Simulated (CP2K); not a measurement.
# C2HClF2 (SMILES FC(F)=CCl) at PBE/6-31G(d) (spherical functions)

What is the energy change on altering one bond length of C2HClF2 at PBE/6-31G* (spherical functions)? 

The calculation is run with CP2K 2026.2.

4 further runs of the same task are left out: 3 that didn't finish, 1 set aside as unsound or not needed.

### Step 1. Starting point

C2HClF2 has 6 atoms, charge 0, and is taken as a singlet. SMILES: `FC(F)=CCl`. The shape is that of a PBE0-D4/def2-TZVP optimisation.

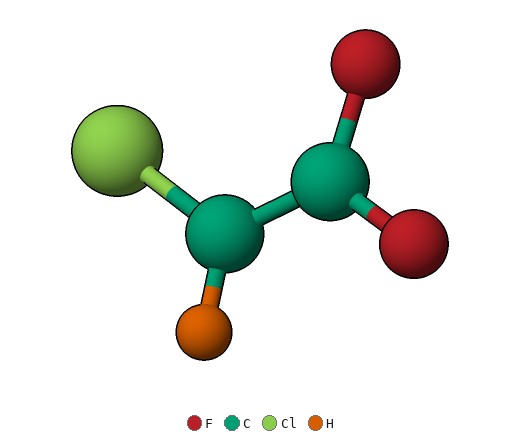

Viewed from a chosen angle; fluorine red, carbon teal, chlorine green, hydrogen orange.

### Step 2. A single-point energy at PBE/6-31G(d) (spherical functions)

Input file molecule.xyz:

```xyz
6

F      0.901010    -0.810380     1.342040
C      0.267650    -0.562200     0.220370
F      0.192510    -1.632620    -0.522730
C     -0.218360     0.626770    -0.086550
Cl    -1.039010     0.926430    -1.552100
H     -0.103800     1.452000     0.598970
```

Input file qs.inp:

```
&GLOBAL
  PROJECT qs
  RUN_TYPE ENERGY
  PRINT_LEVEL MEDIUM
&END

&FORCE_EVAL
  METHOD QUICKSTEP
  &DFT
    BASIS_SET_FILE_NAME ./6_31gs.basis
    POTENTIAL_FILE_NAME POTENTIAL
    &QS
      METHOD GAPW
      EPS_DEFAULT 1.0E-10
    &END
    &MGRID
      CUTOFF 280
      REL_CUTOFF 50
      NGRIDS 4
    &END
    &POISSON
      PERIODIC NONE
      POISSON_SOLVER MULTIPOLE
    &END
    &SCF
      SCF_GUESS ATOMIC
      EPS_SCF 1.0E-06
      MAX_SCF 30
      &OT
        MINIMIZER DIIS
        PRECONDITIONER FULL_ALL
      &END
      &OUTER_SCF
        EPS_SCF 1.0E-06
        MAX_SCF 10
      &END
    &END
    &XC
      &XC_FUNCTIONAL
        &GGA_X_PBE
        &END
        &GGA_C_PBE
        &END
      &END
    &END
    &PRINT
      &MOMENTS
        PERIODIC F
        REFERENCE COM
        MAX_MOMENT 1
      &END
      &MO_CUBES
        NLUMO 5
        NHOMO -1
        WRITE_CUBE F
      &END
      &LOWDIN ON
      &END
      &HIRSHFELD OFF
      &END
    &END
  &END
  &SUBSYS
    &CELL
      ABC 8.9 10.1 9.9
      PERIODIC NONE
    &END
    &TOPOLOGY
      COORD_FILE_NAME molecule.xyz
      COORD_FILE_FORMAT XYZ
      &CENTER_COORDINATES
      &END
    &END
    &KIND F
      BASIS_SET 6-31Gs
      POTENTIAL ALL
      LEBEDEV_GRID 194
      RADIAL_GRID 100
    &END
    &KIND C
      BASIS_SET 6-31Gs
      POTENTIAL ALL
      LEBEDEV_GRID 194
      RADIAL_GRID 100
    &END
    &KIND Cl
      BASIS_SET 6-31Gs
      POTENTIAL ALL
      LEBEDEV_GRID 194
      RADIAL_GRID 100
    &END
    &KIND H
      BASIS_SET 6-31Gs
      POTENTIAL ALL
      LEBEDEV_GRID 194
      RADIAL_GRID 100
    &END
  &END
&END
```

Launch:

```
$ OMP_NUM_THREADS=1 cp2k.psmp -i qs.inp > qs.out 2>&1
```

What it wrote:

```text
CP2K| version string:                                       CP2K version 2026.2
 CP2K| Input file name                                                    qs.inp

 GLOBAL| Basis set file name                                      ./6_31gs.basis
 GLOBAL| Potential file name                                           POTENTIAL
 GLOBAL| Coordinate file name                                       molecule.xyz
 GLOBAL| Method name                                                        CP2K
 GLOBAL| Project name                                                         qs
 GLOBAL| Run type                                                         ENERGY
 GLOBAL| FFT library                                                       FFTW3
 GLOBAL| Diagonalization library                                       ScaLAPACK
 GLOBAL| Global print level                                               MEDIUM
 GLOBAL| Total number of message passing processes                             1
 GLOBAL| Number of threads for this process                                    1
 GLOBAL| CPU model name                                 Intel(R) Xeon(R) 6975P-C

 CELL| Volume [angstrom^3]:                                           889.911000
 CELL| Vector a [angstrom]:       8.900     0.000     0.000   |a| =     8.900000
 CELL| Vector b [angstrom]:       0.000    10.100     0.000   |b| =    10.100000
 CELL| Vector c [angstrom]:       0.000     0.000     9.900   |c| =     9.900000
 CELL| Angle (b,c), alpha [degree]:                                    90.000000
 CELL| Angle (a,c), beta  [degree]:                                    90.000000
 CELL| Angle (a,b), gamma [degree]:                                    90.000000
 CELL| Numerically orthorhombic:                                             YES
 CELL| Periodicity                                                          NONE

 GENERATE|  Preliminary Number of Bonds generated:                             0
 GENERATE|  Achieved consistency in connectivity generation.

 PW_GRID| Information for grid number                                          1
 PW_GRID| Cutoff [a.u.]                                                     31.2
 PW_GRID| spherical cutoff:                                                   NO
 PW_GRID|   Bounds   1              0      49                Points:          50
 PW_GRID|   Bounds   2              0      49                Points:          50
 PW_GRID|   Bounds   3              0      49                Points:          50
 PW_GRID| Volume element (a.u.^3)  0.4804E-01     Volume (a.u.^3)      6005.4172
 PW_GRID| Grid span                                                    HALFSPACE

 DFT| Spin restricted Kohn-Sham (RKS) calculation                            RKS
 DFT| Multiplicity                                                             1
 DFT| Number of spin states                                                    1
 DFT| Charge                                                                   0
 DFT| Self-interaction correction (SIC)                                       NO
 DFT| Cutoffs: density                                              1.000000E-10
 DFT|          gradient                                             1.000000E-10
 DFT|          tau                                                  1.000000E-10
 DFT|          cutoff_smoothing_range                               0.000000E+00
 DFT| XC density smoothing                                                  NONE
 DFT| XC derivatives                                                          PW

 FUNCTIONAL| GGA_X_PBE:
 FUNCTIONAL| {scale=1.000, spin-unpolarized}
 FUNCTIONAL| GGA_C_PBE:
 FUNCTIONAL| {scale=1.000, spin-unpolarized}

 QS| Method:                                                                GAPW
 QS| Density plane wave grid type                        NON-SPHERICAL FULLSPACE
 QS| Number of grid levels:                                                    4
 QS| Density cutoff [a.u.]:                                                140.0
 QS| Multi grid cutoff [a.u.]: 1) grid level                               140.0
 QS|                           2) grid level                                46.7
 QS|                           3) grid level                                15.6
 QS|                           4) grid level                                 5.2
 QS| Grid level progression factor:                                          3.0
 QS| Relative density cutoff [a.u.]:                                        25.0
 QS| Interaction thresholds: eps_pgf_orb:                                1.0E-05
 QS|                         eps_filter_matrix:                          0.0E+00
 QS|                         eps_core_charge:                            1.0E-12
 QS|                         eps_rho_gspace:                             1.0E-10
 QS|                         eps_rho_rspace:                             1.0E-10
 QS|                         eps_gvg_rspace:                             1.0E-05
 QS|                         eps_ppl:                                    1.0E-02
 QS|                         eps_ppnl:                                   1.0E-07
 QS| GAPW|      One center basis from orbital basis primitives
 QS| GAPW|                   eps_fit:                                    1.0E-04
 QS| GAPW|                   eps_iso:                                    1.0E-12
 QS| GAPW|                   eps_svd:                                    1.0E-08
 QS| GAPW|                   eps_cpc:                                    1.0E-10
 QS| GAPW|   atom-r-grid: quadrature:                                     GC_LOG
 QS| GAPW|      atom-s-grid:  max l :                                          4
[... 226 lines left out ...]
  Step     Update method      Time    Convergence         Total energy    Change
[... 3 lines left out ...]
  Decoupling Energy:                                               0.0008964298
[... 3 lines left out ...]
  Decoupling Energy:                                               0.0003377864
[... 3 lines left out ...]
  Decoupling Energy:                                               0.0000354596
[... 3 lines left out ...]
  Decoupling Energy:                                               0.0001815743
[... 3 lines left out ...]
  Decoupling Energy:                                               0.0004614995
[... 3 lines left out ...]
  Decoupling Energy:                                               0.0004479534
[... 3 lines left out ...]
  Decoupling Energy:                                               0.0004906048
[... 3 lines left out ...]
  Decoupling Energy:                                               0.0005240965
[... 3 lines left out ...]
  Decoupling Energy:                                               0.0004192511
[... 3 lines left out ...]
  Decoupling Energy:                                               0.0003657462
[... 3 lines left out ...]
  Decoupling Energy:                                               0.0003447372
[... 3 lines left out ...]
  Decoupling Energy:                                               0.0002307569
[... 3 lines left out ...]
  Decoupling Energy:                                               0.0002758395
[... 3 lines left out ...]
  Decoupling Energy:                                               0.0002429331
[... 3 lines left out ...]
  Decoupling Energy:                                               0.0000571193
[... 14 lines left out ...]
  Hartree energy:                                             109.91284920814428
[... 5 lines left out ...]
  Total energy:                                              -736.10365294805467
[... 14 lines left out ...]
  Step     Update method      Time    Convergence         Total energy    Change
[... 3 lines left out ...]
  Decoupling Energy:                                               0.0000323070
[... 3 lines left out ...]
  Decoupling Energy:                                               0.0000266893
[... 3 lines left out ...]
  Decoupling Energy:                                               0.0000241293
[... 3 lines left out ...]
  Decoupling Energy:                                               0.0000239462
[... 1 line left out ...]
  Decoupling Energy:                                               0.0000239444
     9 OT DIIS     0.15E+00    0.8     0.00000129      -736.1585383485 -1.48E-09
  Decoupling Energy:                                               0.0000239448
    10 OT DIIS     0.15E+00    0.8     0.00000043      -736.1585383486 -7.87E-11

  *** SCF run converged in    10 steps ***

  Electronic density on regular grids:        -29.2301660462       18.7698339538
  Core density on regular grids:               48.0000000000        0.0000000000
  Hard and soft densities (Lebedev):          -59.8746539529      -41.1047638383
  Total Rho_soft + Rho1_hard - Rho1_soft      -48.0000561608
  Total charge density (r-space):              -0.0000561608
  Total Rho_soft + Rho0_soft (g-space):        -0.0000570303

  Overlap energy of the core charge distribution:               0.00000740187604
  Self energy of the core charge distribution:               -467.60517296327743
  Core Hamiltonian energy:                                   -289.01710500381461
  Hartree energy:                                             109.88678876375172
  Exchange-correlation energy:                                -14.74226870276030

  GAPW| Exc from hard and soft atomic rho1:                   -45.20660512535924
  GAPW| local Eh = 1 center integrals:                        -29.47418271896752

  Total energy:                                              -736.15853834855136

  outer SCF iter =    2 RMS gradient =   0.43E-06 energy =       -736.1585383486
  outer SCF loop converged in   2 iterations or   40 steps

 !-----------------------------------------------------------------------------!
                     Mulliken Population Analysis

 #  Atom  Element  Kind  Atomic population                           Net charge
       1     F        1          9.218100                             -0.218100
       2     C        2          5.382881                              0.617119
       3     F        1          9.203636                             -0.203636
       4     C        2          6.436690                             -0.436690
       5     Cl       3         16.970940                              0.029060
       6     H        4          0.787754                              0.212246
 # Total charge                             48.000000                 -0.000000

 !-----------------------------------------------------------------------------!

 LOWDIN POPULATION ANALYSIS

 #  Atom  Element  Kind  Atomic population                           Net charge
       1     F        1          9.022807                             -0.022807
       2     C        2          5.868837                              0.131163
       3     F        1          9.012908                             -0.012908
       4     C        2          6.344985                             -0.344985
       5     Cl       3         16.919320                              0.080680
       6     H        4          0.831143                              0.168857
 # Total charge                             48.000000                 -0.000000

 ELECTRIC/MAGNETIC MOMENTS
  Reference Point [Bohr]              8.24083087      9.49637876      8.83782792
  Charges
    Electronic=    -48.00000000    Core=    48.00000000    Total=    -0.00000000
  Dipoles are based on the traditional operator.
  Dipole moment [Debye]
    X=  0.3846066E+00 Y=  0.2734904E+00 Z=  0.9096321E+00  Total=      1.0247682

  Eigenvalues of the occupied subspace spin            1
 ---------------------------------------------
    -100.67379906    -24.32024588    -24.31848681    -10.06423934
      -9.94947740     -9.18875090     -7.01473691     -7.00245980
      -7.00209671     -1.19944540     -1.13906723     -0.81474600
      -0.69134781     -0.57753992     -0.53025559     -0.48122828
      -0.47060535     -0.41375216     -0.38642634     -0.38629320
      -0.36297154     -0.32575792     -0.28071262     -0.21239787
 Fermi Energy [eV] :   -5.779640

  Using OT eigensolver for additional unoccupied orbitals spin            1
  Lowest Eigenvalues of the unoccupied subspace spin            1
 -----------------------------------------------------
 WARNING : did not converge in ot_eigensolver
 number of iterations          299  exceeded maximum
 current gradient / target gradient   4.8515883557670000E-005  /    1.0000000000000001E-005
      -0.01192907     -0.00346261      0.07707741      0.11768473
       0.20920095

 HOMO - LUMO gap [eV] :    5.455033

 ENERGY| Total FORCE_EVAL ( QS ) energy [hartree]           -736.158538348551360

 MEMORY| Estimated peak process memory [MiB]                                 567

 -------------------------------------------------------------------------------
 ----                             MULTIGRID INFO                            ----
 -------------------------------------------------------------------------------
 count for grid        1:          14013          cutoff [a.u.]          140.00
 count for grid        2:           1145          cutoff [a.u.]           46.67
 count for grid        3:            307          cutoff [a.u.]           15.56
 count for grid        4:             20          cutoff [a.u.]            5.19
 total gridlevel count  :          15485

 -------------------------------------------------------------------------------
 -                                                                             -
 -                                T I M I N G                                  -
 -                                                                             -
 -------------------------------------------------------------------------------
 SUBROUTINE                       CALLS  ASD         SELF TIME        TOTAL TIME
                                MAXIMUM       AVERAGE  MAXIMUM  AVERAGE  MAXIMUM
 CP2K                                 1  1.0    0.013    0.013   35.982   35.982
 qs_energies                          1  2.0    0.000    0.000   35.743   35.743
 scf_env_do_scf                       1  3.0    0.000    0.000   34.754   34.754
 scf_env_do_scf_inner_loop           40  4.0    0.004    0.004   33.007   33.007
 qs_ks_update_qs_env                 42  5.0    0.001    0.001   31.673   31.673
 rebuild_ks_matrix                   40  6.0    0.000    0.000   31.670   31.670
 qs_ks_build_kohn_sham_matrix        40  7.0    0.010    0.010   31.670   31.670
 qs_vxc_create                       40  8.0    0.002    0.002   12.731   12.731
 xc_vxc_pw_create                    40  9.0    0.231    0.231   12.729   12.729
 calculate_vxc_atom                  40  8.0    1.031    1.031   12.504   12.504
 fft_wrap_pw1pw2                    725 10.3    0.010    0.010   11.212   11.212
 fft_wrap_pw1pw2_140                482 11.7    0.323    0.323   10.804   10.804
 gaVxcgb_GC                         240  9.0    9.952    9.952    9.952    9.952
 xc_rho_set_and_dset_create          40 10.0    0.212    0.212    7.802    7.802
 xc_pw_derive                       240 11.0    0.002    0.002    6.396    6.396
 -------------------------------------------------------------------------------

 -------------------------------------------------------------------------------
```

Run time: 37 s. Hardware: 1 thread of Intel Xeon 6975P-C (Granite Rapids), shared host; peak memory 0.54 GiB.

(Part 1 of 2 ends here.)
